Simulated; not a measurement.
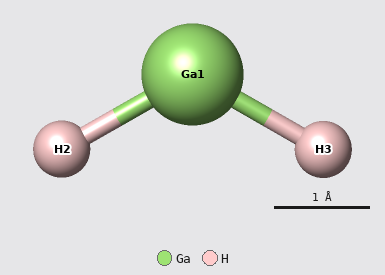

*The structure (ball-and-stick view, seen at a tilt; atoms are numbered from 1 in the order of the input). Sticks mark near contacts.*

## Run report: GaH2, single-point calculation

System: GaH2, multiplicity 2.
Method: wB97M-V/def2-SVP, UKS.

The geometry was optimised with r2SCAN/def2-SVP.

### The program's output
```
Functional definition: wB97M-V
  name "wB97M-V"
  parameter omega = 0.3/bohr
  parameter cx = 0.15
  parameter cx01 = 1.007
  parameter cx10 = 0.259
  parameter css00 = 0.443
  parameter css04 = -1.437
  parameter css10 = -4.535
  parameter css20 = -3.390
  parameter css43 = 4.278
  parameter cos00 = 1.000
  parameter cos10 = 1.358
  parameter cos20 = 2.924
  parameter cos21 = -8.812
  parameter cos60 = -1.390
  parameter cos61 = 9.142
  parameter b = 6.0
  parameter c = 0.01
  gx(w, u) = 1 - cx + cx01*u + cx10*w
  gss(w, u) = css00 + css04*u^4 + css10*w + css20*w^2 + css43*w^4*u^3
  gos(w, u) = cos00 + cos10*w + (cos20 + cos21*u)*w^2 + (cos60 + cos61*u)*w^6
  exchange = spin_sum(e_x_unif_sr(omega)*gx(b97_w, b97_u_x)) + cx*exact_x_sr(omega) + exact_x_lr(omega)
  correlation = spin_sum(e_c_pw_mod_same_spin*gss(b97_w, b97_u_same))
      + integral(e_c_pw_mod_opposite_spin*gos(b97_w_opposite, b97_u_opposite)) + vv10(b, c)
429 factors; integrals over basis functions are off by at most 7.0e-4 eV
122 factors; integrals over basis functions are off by at most 7.2e-6 eV
mean field evaluation 1: about -52398.3861 eV, gradient 1.1e1 eV
mean field evaluation 2: about -52398.6905 eV, gradient 9.7e0 eV
mean field evaluation 4: about -52398.8943 eV, gradient 3.4e-1 eV
mean field evaluation 8: about -52398.9033 eV, gradient 2.7e-2 eV
mean field evaluation 16: about -52398.9033 eV, gradient 8.9e-5 eV
mean field -52398.90332771 eV, -1925.6241800411 hartree, gradient 8.9e-5 eV, S^2 0.751768; 0 other end points of the search recorded, 0 dependent functions left out
reference -52398.90336239 eV, -1925.6241813153 hartree; 17, 16 occupied and 25, 26 virtual orbitals, 429 factors
Total energy: -52398.90336239 eV, -1925.6241813153 hartree
```

This output came from the following input.

### The input
```yaml
crystal:
  periodic: [false, false, false]
  atoms:
    - {symbol: Ga, position_ang: [-0.364335, -1.561934, 0.019305]}
    - {symbol: H, position_ang: [-0.241340, -2.900846, 0.868024]}
    - {symbol: H, position_ang: [-1.198125, -1.554020, -1.334530]}
basis:
  gaussian:
    orbitals: def2-SVP
hamiltonian:
  xc: {name: wB97M-V}
magnetization:
  spin_polarized: true
  initial_magnetization: 1
```

Command:
```bash
dft run job.yaml --threads 1 --pin off --max-ram 3480MiB --events-out events.jsonl --progress --plain --runs-dir runs
```

### Results in brief

```csv
quantity,value
outcome,converged
total energy,−1925.624181 hartree
basis functions,42
⟨S²⟩,0.752
SCF solution under orbital rotations,stable
hardware,"1 thread of Arm Neoverse V1, 24 GiB of memory available, shared host"
wall time,4.5 s
peak memory,0.16 GiB
```
